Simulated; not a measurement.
**Molecular dynamics, with input and output: CH$_{3}$AsFNO (part 2 of 3)**

CH$_{3}$AsFNO; RKS PBE-D4/def2-SVP. It belongs to a series of runs on one base structure; here: dynamics from the highest image of the converged band.

Geometry of the input (Å):
```
N  -0.2173  0.7119  1.2210
C  0.5262  -0.1198  0.6435
F  1.1753  -1.1614  1.2006
O  0.8139  -0.0831  -0.6893
As -0.6292  0.5597  -2.2237
H  -0.2545  0.5457  2.2360
H  0.4389  -0.8820  -1.2566
H  -1.7612  0.3720  -1.1875
```

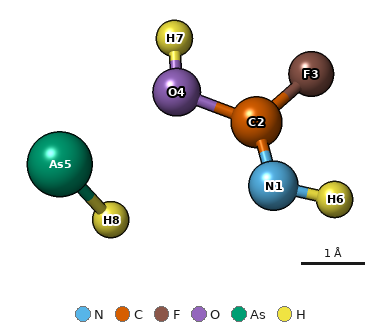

*The geometry at step 155 of the log (ball-and-stick view, seen at a tilt; atoms are numbered from 1 in the order of the input).*

The program's output, continued
```
md step   107: t =    53.50 fs  T =   108.6 K  F+E_penalty+E_count = -68148.64465599 eV  E_kin = 0.084249 eV  conserved = -68148.56040693 eV  (32 SCF iters)
md step   108: t =    54.00 fs  T =   103.5 K  F+E_penalty+E_count = -68148.64051765 eV  E_kin = 0.080266 eV  conserved = -68148.56025208 eV  (33 SCF iters)
md step   109: t =    54.50 fs  T =   101.9 K  F+E_penalty+E_count = -68148.63924178 eV  E_kin = 0.079064 eV  conserved = -68148.56017729 eV  (32 SCF iters)
md step   110: t =    55.00 fs  T =   105.5 K  F+E_penalty+E_count = -68148.64200393 eV  E_kin = 0.081800 eV  conserved = -68148.56020400 eV  (32 SCF iters)
md step   111: t =    55.50 fs  T =   113.5 K  F+E_penalty+E_count = -68148.64838664 eV  E_kin = 0.088059 eV  conserved = -68148.56032790 eV  (32 SCF iters)
md step   112: t =    56.00 fs  T =   123.7 K  F+E_penalty+E_count = -68148.65644674 eV  E_kin = 0.095927 eV  conserved = -68148.56051972 eV  (32 SCF iters)
md step   113: t =    56.50 fs  T =   132.1 K  F+E_penalty+E_count = -68148.66320690 eV  E_kin = 0.102483 eV  conserved = -68148.56072352 eV  (32 SCF iters)
md step   114: t =    57.00 fs  T =   135.0 K  F+E_penalty+E_count = -68148.66556534 eV  E_kin = 0.104703 eV  conserved = -68148.56086248 eV  (32 SCF iters)
md step   115: t =    57.50 fs  T =   129.8 K  F+E_penalty+E_count = -68148.66151034 eV  E_kin = 0.100651 eV  conserved = -68148.56085956 eV  (32 SCF iters)
md step   116: t =    58.00 fs  T =   116.8 K  F+E_penalty+E_count = -68148.65128743 eV  E_kin = 0.090609 eV  conserved = -68148.56067841 eV  (32 SCF iters)
md step   117: t =    58.50 fs  T =    99.9 K  F+E_penalty+E_count = -68148.63788440 eV  E_kin = 0.077516 eV  conserved = -68148.56036812 eV  (32 SCF iters)
md step   118: t =    59.00 fs  T =    85.3 K  F+E_penalty+E_count = -68148.62619793 eV  E_kin = 0.066129 eV  conserved = -68148.56006861 eV  (32 SCF iters)
md step   119: t =    59.50 fs  T =    78.6 K  F+E_penalty+E_count = -68148.62087163 eV  E_kin = 0.060931 eV  conserved = -68148.55994097 eV  (32 SCF iters)
md step   120: t =    60.00 fs  T =    82.3 K  F+E_penalty+E_count = -68148.62387256 eV  E_kin = 0.063815 eV  conserved = -68148.56005771 eV  (32 SCF iters)
md step   121: t =    60.50 fs  T =    94.2 K  F+E_penalty+E_count = -68148.63341231 eV  E_kin = 0.073064 eV  conserved = -68148.56034789 eV  (33 SCF iters)
md step   122: t =    61.00 fs  T =   108.8 K  F+E_penalty+E_count = -68148.64499806 eV  E_kin = 0.084345 eV  conserved = -68148.56065260 eV  (32 SCF iters)
md step   123: t =    61.50 fs  T =   119.9 K  F+E_penalty+E_count = -68148.65381933 eV  E_kin = 0.092985 eV  conserved = -68148.56083434 eV  (33 SCF iters)
md step   124: t =    62.00 fs  T =   123.8 K  F+E_penalty+E_count = -68148.65687767 eV  E_kin = 0.096034 eV  conserved = -68148.56084390 eV  (32 SCF iters)
md step   125: t =    62.50 fs  T =   120.1 K  F+E_penalty+E_count = -68148.65382267 eV  E_kin = 0.093108 eV  conserved = -68148.56071475 eV  (32 SCF iters)
md step   126: t =    63.00 fs  T =   110.9 K  F+E_penalty+E_count = -68148.64650996 eV  E_kin = 0.085990 eV  conserved = -68148.56052001 eV  (32 SCF iters)
md step   127: t =    63.50 fs  T =   100.0 K  F+E_penalty+E_count = -68148.63789560 eV  E_kin = 0.077562 eV  conserved = -68148.56033322 eV  (31 SCF iters)
md step   128: t =    64.00 fs  T =    91.1 K  F+E_penalty+E_count = -68148.63087130 eV  E_kin = 0.070662 eV  conserved = -68148.56020936 eV  (34 SCF iters)
md step   129: t =    64.50 fs  T =    86.6 K  F+E_penalty+E_count = -68148.62737125 eV  E_kin = 0.067192 eV  conserved = -68148.56017876 eV  (35 SCF iters)
md step   130: t =    65.00 fs  T =    87.2 K  F+E_penalty+E_count = -68148.62786489 eV  E_kin = 0.067617 eV  conserved = -68148.56024805 eV  (33 SCF iters)
md step   131: t =    65.50 fs  T =    91.4 K  F+E_penalty+E_count = -68148.63125467 eV  E_kin = 0.070857 eV  conserved = -68148.56039800 eV  (32 SCF iters)
md step   132: t =    66.00 fs  T =    96.2 K  F+E_penalty+E_count = -68148.63520511 eV  E_kin = 0.074624 eV  conserved = -68148.56058143 eV  (32 SCF iters)
md step   133: t =    66.50 fs  T =    98.2 K  F+E_penalty+E_count = -68148.63691996 eV  E_kin = 0.076194 eV  conserved = -68148.56072614 eV  (32 SCF iters)
md step   134: t =    67.00 fs  T =    94.8 K  F+E_penalty+E_count = -68148.63428838 eV  E_kin = 0.073535 eV  conserved = -68148.56075331 eV  (32 SCF iters)
md step   135: t =    67.50 fs  T =    85.7 K  F+E_penalty+E_count = -68148.62708089 eV  E_kin = 0.066463 eV  conserved = -68148.56061795 eV  (32 SCF iters)
md step   136: t =    68.00 fs  T =    73.8 K  F+E_penalty+E_count = -68148.61757190 eV  E_kin = 0.057217 eV  conserved = -68148.56035518 eV  (32 SCF iters)
md step   137: t =    68.50 fs  T =    64.2 K  F+E_penalty+E_count = -68148.60991641 eV  E_kin = 0.049824 eV  conserved = -68148.56009259 eV  (34 SCF iters)
md step   138: t =    69.00 fs  T =    62.1 K  F+E_penalty+E_count = -68148.60817204 eV  E_kin = 0.048185 eV  conserved = -68148.55998735 eV  (34 SCF iters)
md step   139: t =    69.50 fs  T =    69.4 K  F+E_penalty+E_count = -68148.61393934 eV  E_kin = 0.053823 eV  conserved = -68148.56011603 eV  (34 SCF iters)
md step   140: t =    70.00 fs  T =    83.6 K  F+E_penalty+E_count = -68148.62523034 eV  E_kin = 0.064818 eV  conserved = -68148.56041279 eV  (34 SCF iters)
md step   141: t =    70.50 fs  T =    98.9 K  F+E_penalty+E_count = -68148.63744982 eV  E_kin = 0.076731 eV  conserved = -68148.56071899 eV  (34 SCF iters)
md step   142: t =    71.00 fs  T =   109.4 K  F+E_penalty+E_count = -68148.64577801 eV  E_kin = 0.084884 eV  conserved = -68148.56089383 eV  (34 SCF iters)
md step   143: t =    71.50 fs  T =   111.5 K  F+E_penalty+E_count = -68148.64734630 eV  E_kin = 0.086460 eV  conserved = -68148.56088591 eV  (31 SCF iters)
md step   144: t =    72.00 fs  T =   104.9 K  F+E_penalty+E_count = -68148.64210172 eV  E_kin = 0.081371 eV  conserved = -68148.56073093 eV  (32 SCF iters)
md step   145: t =    72.50 fs  T =    92.6 K  F+E_penalty+E_count = -68148.63233532 eV  E_kin = 0.071829 eV  conserved = -68148.56050615 eV  (34 SCF iters)
md step   146: t =    73.00 fs  T =    78.9 K  F+E_penalty+E_count = -68148.62150746 eV  E_kin = 0.061217 eV  conserved = -68148.56029006 eV  (34 SCF iters)
md step   147: t =    73.50 fs  T =    68.2 K  F+E_penalty+E_count = -68148.61300180 eV  E_kin = 0.052860 eV  conserved = -68148.56014155 eV  (34 SCF iters)
md step   148: t =    74.00 fs  T =    63.3 K  F+E_penalty+E_count = -68148.60916217 eV  E_kin = 0.049067 eV  conserved = -68148.56009478 eV  (34 SCF iters)
md step   149: t =    74.50 fs  T =    65.2 K  F+E_penalty+E_count = -68148.61072662 eV  E_kin = 0.050568 eV  conserved = -68148.56015901 eV  (32 SCF iters)
md step   150: t =    75.00 fs  T =    72.7 K  F+E_penalty+E_count = -68148.61668142 eV  E_kin = 0.056364 eV  conserved = -68148.56031696 eV  (32 SCF iters)
md step   151: t =    75.50 fs  T =    82.6 K  F+E_penalty+E_count = -68148.62456195 eV  E_kin = 0.064040 eV  conserved = -68148.56052159 eV  (35 SCF iters)
md step   152: t =    76.00 fs  T =    90.9 K  F+E_penalty+E_count = -68148.63123019 eV  E_kin = 0.070532 eV  conserved = -68148.56069854 eV  (33 SCF iters)
md step   153: t =    76.50 fs  T =    94.5 K  F+E_penalty+E_count = -68148.63405850 eV  E_kin = 0.073294 eV  conserved = -68148.56076450 eV  (33 SCF iters)
md step   154: t =    77.00 fs  T =    92.2 K  F+E_penalty+E_count = -68148.63219819 eV  E_kin = 0.071530 eV  conserved = -68148.56066869 eV  (33 SCF iters)
md step   155: t =    77.50 fs  T =    86.2 K  F+E_penalty+E_count = -68148.62729257 eV  E_kin = 0.066852 eV  conserved = -68148.56044070 eV  (33 SCF iters)
md step   156: t =    78.00 fs  T =    80.9 K  F+E_penalty+E_count = -68148.62294023 eV  E_kin = 0.062737 eV  conserved = -68148.56020338 eV  (33 SCF iters)
md step   157: t =    78.50 fs  T =    80.8 K  F+E_penalty+E_count = -68148.62279421 eV  E_kin = 0.062685 eV  conserved = -68148.56010901 eV  (33 SCF iters)
md step   158: t =    79.00 fs  T =    87.7 K  F+E_penalty+E_count = -68148.62828027 eV  E_kin = 0.068051 eV  conserved = -68148.56022924 eV  (33 SCF iters)
md step   159: t =    79.50 fs  T =    99.3 K  F+E_penalty+E_count = -68148.63753931 eV  E_kin = 0.077043 eV  conserved = -68148.56049613 eV  (33 SCF iters)
md step   160: t =    80.00 fs  T =   110.5 K  F+E_penalty+E_count = -68148.64643735 eV  E_kin = 0.085682 eV  conserved = -68148.56075514 eV  (33 SCF iters)
md step   161: t =    80.50 fs  T =   116.1 K  F+E_penalty+E_count = -68148.65088634 eV  E_kin = 0.090012 eV  conserved = -68148.56087449 eV  (32 SCF iters)
md step   162: t =    81.00 fs  T =   113.5 K  F+E_penalty+E_count = -68148.64887378 eV  E_kin = 0.088058 eV  conserved = -68148.56081551 eV  (32 SCF iters)
md step   163: t =    81.50 fs  T =   103.8 K  F+E_penalty+E_count = -68148.64113851 eV  E_kin = 0.080515 eV  conserved = -68148.56062398 eV  (34 SCF iters)
md step   164: t =    82.00 fs  T =    90.5 K  F+E_penalty+E_count = -68148.63053604 eV  E_kin = 0.070152 eV  conserved = -68148.56038401 eV  (33 SCF iters)
md step   165: t =    82.50 fs  T =    78.1 K  F+E_penalty+E_count = -68148.62075880 eV  E_kin = 0.060582 eV  conserved = -68148.56017631 eV  (34 SCF iters)
md step   166: t =    83.00 fs  T =    70.9 K  F+E_penalty+E_count = -68148.61506068 eV  E_kin = 0.055005 eV  conserved = -68148.56005582 eV  (34 SCF iters)
md step   167: t =    83.50 fs  T =    71.3 K  F+E_penalty+E_count = -68148.61534485 eV  E_kin = 0.055295 eV  conserved = -68148.56005005 eV  (34 SCF iters)
md step   168: t =    84.00 fs  T =    79.4 K  F+E_penalty+E_count = -68148.62170611 eV  E_kin = 0.061547 eV  conserved = -68148.56015905 eV  (34 SCF iters)
md step   169: t =    84.50 fs  T =    92.9 K  F+E_penalty+E_count = -68148.63242933 eV  E_kin = 0.072073 eV  conserved = -68148.56035642 eV  (34 SCF iters)
md step   170: t =    85.00 fs  T =   108.1 K  F+E_penalty+E_count = -68148.64443060 eV  E_kin = 0.083842 eV  conserved = -68148.56058819 eV  (33 SCF iters)
md step   171: t =    85.50 fs  T =   120.4 K  F+E_penalty+E_count = -68148.65413691 eV  E_kin = 0.093358 eV  conserved = -68148.56077843 eV  (32 SCF iters)
md step   172: t =    86.00 fs  T =   126.2 K  F+E_penalty+E_count = -68148.65870527 eV  E_kin = 0.097860 eV  conserved = -68148.56084513 eV  (33 SCF iters)
md step   173: t =    86.50 fs  T =   124.5 K  F+E_penalty+E_count = -68148.65727002 eV  E_kin = 0.096529 eV  conserved = -68148.56074117 eV  (35 SCF iters)
md step   174: t =    87.00 fs  T =   117.5 K  F+E_penalty+E_count = -68148.65160084 eV  E_kin = 0.091101 eV  conserved = -68148.56049965 eV  (33 SCF iters)
md step   175: t =    87.50 fs  T =   110.0 K  F+E_penalty+E_count = -68148.64551745 eV  E_kin = 0.085273 eV  conserved = -68148.56024450 eV  (33 SCF iters)
md step   176: t =    88.00 fs  T =   106.8 K  F+E_penalty+E_count = -68148.64297009 eV  E_kin = 0.082843 eV  conserved = -68148.56012747 eV  (32 SCF iters)
md step   177: t =    88.50 fs  T =   110.3 K  F+E_penalty+E_count = -68148.64575569 eV  E_kin = 0.085534 eV  conserved = -68148.56022193 eV  (33 SCF iters)
md step   178: t =    89.00 fs  T =   118.6 K  F+E_penalty+E_count = -68148.65243582 eV  E_kin = 0.091973 eV  conserved = -68148.56046297 eV  (33 SCF iters)
md step   179: t =    89.50 fs  T =   127.1 K  F+E_penalty+E_count = -68148.65929292 eV  E_kin = 0.098593 eV  conserved = -68148.56070010 eV  (34 SCF iters)
md step   180: t =    90.00 fs  T =   131.2 K  F+E_penalty+E_count = -68148.66258524 eV  E_kin = 0.101780 eV  conserved = -68148.56080546 eV  (33 SCF iters)
md step   181: t =    90.50 fs  T =   128.7 K  F+E_penalty+E_count = -68148.66052042 eV  E_kin = 0.099778 eV  conserved = -68148.56074235 eV  (34 SCF iters)
md step   182: t =    91.00 fs  T =   120.3 K  F+E_penalty+E_count = -68148.65389444 eV  E_kin = 0.093336 eV  conserved = -68148.56055845 eV  (33 SCF iters)
md step   183: t =    91.50 fs  T =   109.7 K  F+E_penalty+E_count = -68148.64543036 eV  E_kin = 0.085092 eV  conserved = -68148.56033867 eV  (34 SCF iters)
md step   184: t =    92.00 fs  T =   101.0 K  F+E_penalty+E_count = -68148.63849175 eV  E_kin = 0.078330 eV  conserved = -68148.56016163 eV  (34 SCF iters)
md step   185: t =    92.50 fs  T =    97.7 K  F+E_penalty+E_count = -68148.63583898 eV  E_kin = 0.075761 eV  conserved = -68148.56007848 eV  (34 SCF iters)
md step   186: t =    93.00 fs  T =   101.4 K  F+E_penalty+E_count = -68148.63878857 eV  E_kin = 0.078679 eV  conserved = -68148.56010943 eV  (34 SCF iters)
md step   187: t =    93.50 fs  T =   111.7 K  F+E_penalty+E_count = -68148.64686368 eV  E_kin = 0.086616 eV  conserved = -68148.56024724 eV  (34 SCF iters)
md step   188: t =    94.00 fs  T =   125.6 K  F+E_penalty+E_count = -68148.65790144 eV  E_kin = 0.097441 eV  conserved = -68148.56046028 eV  (34 SCF iters)
md step   189: t =    94.50 fs  T =   139.1 K  F+E_penalty+E_count = -68148.66857291 eV  E_kin = 0.107880 eV  conserved = -68148.56069327 eV  (34 SCF iters)
md step   190: t =    95.00 fs  T =   147.5 K  F+E_penalty+E_count = -68148.67528742 eV  E_kin = 0.114416 eV  conserved = -68148.56087102 eV  (34 SCF iters)
md step   191: t =    95.50 fs  T =   147.6 K  F+E_penalty+E_count = -68148.67539190 eV  E_kin = 0.114477 eV  conserved = -68148.56091515 eV  (34 SCF iters)
md step   192: t =    96.00 fs  T =   138.7 K  F+E_penalty+E_count = -68148.66837194 eV  E_kin = 0.107592 eV  conserved = -68148.56078025 eV  (34 SCF iters)
md step   193: t =    96.50 fs  T =   123.8 K  F+E_penalty+E_count = -68148.65648107 eV  E_kin = 0.095981 eV  conserved = -68148.56050001 eV  (34 SCF iters)
md step   194: t =    97.00 fs  T =   108.2 K  F+E_penalty+E_count = -68148.64414557 eV  E_kin = 0.083946 eV  conserved = -68148.56019993 eV  (36 SCF iters)
md step   195: t =    97.50 fs  T =    98.0 K  F+E_penalty+E_count = -68148.63601405 eV  E_kin = 0.075975 eV  conserved = -68148.56003946 eV  (33 SCF iters)
md step   196: t =    98.00 fs  T =    96.0 K  F+E_penalty+E_count = -68148.63455677 eV  E_kin = 0.074452 eV  conserved = -68148.56010440 eV  (33 SCF iters)
md step   197: t =    98.50 fs  T =   101.2 K  F+E_penalty+E_count = -68148.63879191 eV  E_kin = 0.078450 eV  conserved = -68148.56034194 eV  (33 SCF iters)
md step   198: t =    99.00 fs  T =   108.9 K  F+E_penalty+E_count = -68148.64507112 eV  E_kin = 0.084469 eV  conserved = -68148.56060257 eV  (34 SCF iters)
md step   199: t =    99.50 fs  T =   114.2 K  F+E_penalty+E_count = -68148.64930727 eV  E_kin = 0.088557 eV  conserved = -68148.56075026 eV  (34 SCF iters)
these checks for a lower state are left out or cut short: starts, cluster_reference, orbital_swaps, neighbouring_geometries, increment
1158 factors; their error is unknown
mean field -68148.49396008 eV, -2504.4109603248 hartree, gradient 1.3e-5 eV, S^2 0.000000; 0 other end points of the search recorded, 0 dependent functions left out
the calculation of the forces begins
reference -68148.49398879 eV, -2504.4109613797 hartree; 33, 33 occupied and 70, 70 virtual orbitals, 1158 factors
1158 factors; their error is unknown
mean field evaluation 1664: about -68148.3257 eV, gradient 1.0e1 eV
mean field -68148.49396008 eV, -2504.4109603248 hartree, gradient 1.5e-5 eV, S^2 0.000000; 1 other end points of the search recorded, 0 dependent functions left out
the calculation of the forces begins
reference -68148.49398879 eV, -2504.4109613797 hartree; 33, 33 occupied and 70, 70 virtual orbitals, 1158 factors
md step   200: t =   100.00 fs  T =   113.9 K  F+E_penalty+E_count = -68148.64906891 eV  E_kin = 0.088334 eV  conserved = -68148.56073522 eV  (35 SCF iters)
```

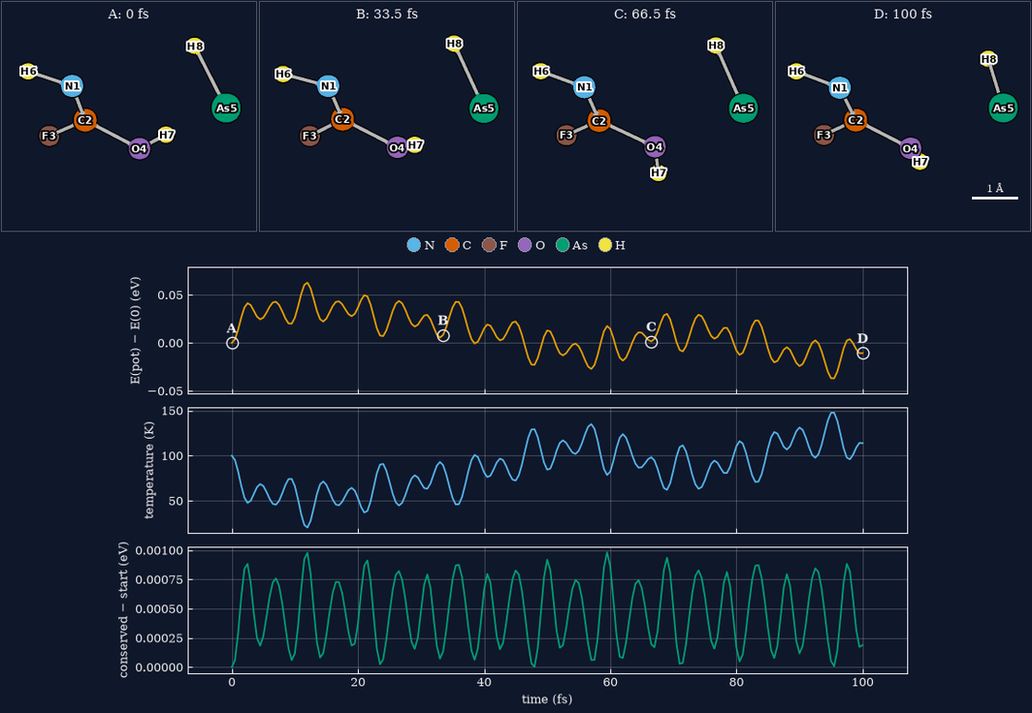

*Frames of the molecular dynamics (ball-and-stick, seen at a tilt) above the curves, on which the letters mark them.*

The trajectory kept here has 201 frames over 100 fs. The temperature starts at 100 K, ranges from 20 to 148 K and averages 102 K over the second half. The potential energy ends 0.011 eV below its first value. The conserved quantity stays within 0.00098 eV. After an unweighted best fit of the last frame on the first, the root-mean-square displacement is 0.39 Å, and H8 has moved furthest (0.69 Å).

```
Total energy: -68148.64909762 eV, -2504.4166615241 hartree
Atom 0 at    -0.095645     0.765409     1.355701 Å, force     0.051144    -0.115597     0.172502 eV/Å
Atom 1 at     0.547994    -0.101407     0.725849 Å, force    -0.004982    -0.126586     0.180915 eV/Å
Atom 2 at     1.125747    -1.241432     1.197262 Å, force    -0.142973     0.203509    -0.048615 eV/Å
Atom 3 at     0.806257    -0.011863    -0.612266 Å, force    -0.244590     0.116050    -0.277482 eV/Å
Atom 4 at    -0.654141     0.565752    -2.275281 Å, force    -0.225810    -0.633256     0.399992 eV/Å
Atom 5 at    -0.166279     0.552680     2.363087 Å, force     0.038240     0.031359    -0.189794 eV/Å
Atom 6 at     1.087648    -0.875642    -0.978640 Å, force     0.117600    -0.051697    -0.050968 eV/Å
Atom 7 at    -1.536197    -0.676964    -1.769963 Å, force     0.411372     0.576218    -0.186550 eV/Å
Dipole moment:     0.349942    -0.469721     0.475416 e Å
```

Trajectory as extended XYZ (Å, eV, eV/Å), 25 of the 201 frames kept, from step=0 to step=200
```
8
Properties=species:S:1:pos:R:3:forces:R:3 step=0 time_fs=0.0 energy=-68148.63848 temperature=100.0
N    -0.2173    0.7119    1.2210    0.0066  -0.0122   0.0088
C     0.5262   -0.1198    0.6435   -0.0117   0.0102  -0.0002
F     1.1753   -1.1614    1.2006   -0.0002   0.0041   0.0020
O     0.8139   -0.0831   -0.6893    0.0066  -0.0096  -0.0114
As   -0.6292    0.5597   -2.2237   -0.0008   0.0021  -0.0044
H    -0.2545    0.5457    2.2360   -0.0016   0.0023  -0.0003
H     0.4389   -0.8820   -1.2566    0.0004   0.0032   0.0038
H    -1.7612    0.3720   -1.1875    0.0007   0.0000   0.0018
8
Properties=species:S:1:pos:R:3:forces:R:3 step=8 time_fs=4.0 energy=-68148.61122 temperature=65.2
N    -0.2111    0.7118    1.2285    0.0641  -0.0301  -0.6416
C     0.5282   -0.1205    0.6434   -0.2200   0.3158  -0.0213
F     1.1708   -1.1607    1.1985    0.0875  -0.1196  -0.0965
O     0.8017   -0.0729   -0.6998    0.1498  -0.0953   0.3584
As   -0.6265    0.5580   -2.2228   -0.6276  -0.0321   0.4150
H    -0.2687    0.5296    2.2268    0.0206  -0.0573   0.5436
H     0.4544   -0.8874   -1.2427    0.0111  -0.0738  -0.0526
H    -1.7903    0.3549   -1.1499    0.5145   0.0924  -0.5051
8
Properties=species:S:1:pos:R:3:forces:R:3 step=17 time_fs=8.5 energy=-68148.61301 temperature=67.6
N    -0.2041    0.7112    1.2325   -0.3156  -0.0054   0.8601
C     0.5275   -0.1173    0.6427   -0.0717   0.1267  -0.1260
F     1.1665   -1.1611    1.1951    0.1228  -0.1490  -0.2045
O     0.7896   -0.0628   -0.7078    0.2139  -0.3473   0.5040
As   -0.6248    0.5560   -2.2211   -0.1112   0.0822  -0.1796
H    -0.2756    0.5102    2.2629    0.1766   0.1977  -0.8861
H     0.4749   -0.9014   -1.2344    0.0614   0.1019   0.0018
H    -1.7464    0.3496   -1.1836   -0.0763  -0.0068   0.0305
```

Timing: the PBE-D4/def2-SVP dynamics run behind this (8 atoms in its input) took 9.7 min on 2 threads of Arm Neoverse N1. Command: `dft run input.yaml --threads 2 --pin off --max-ram 3072MiB --backend cpu --events-out ev --progress --plain --runs-dir out`. The host was shared, and the program was a development build.
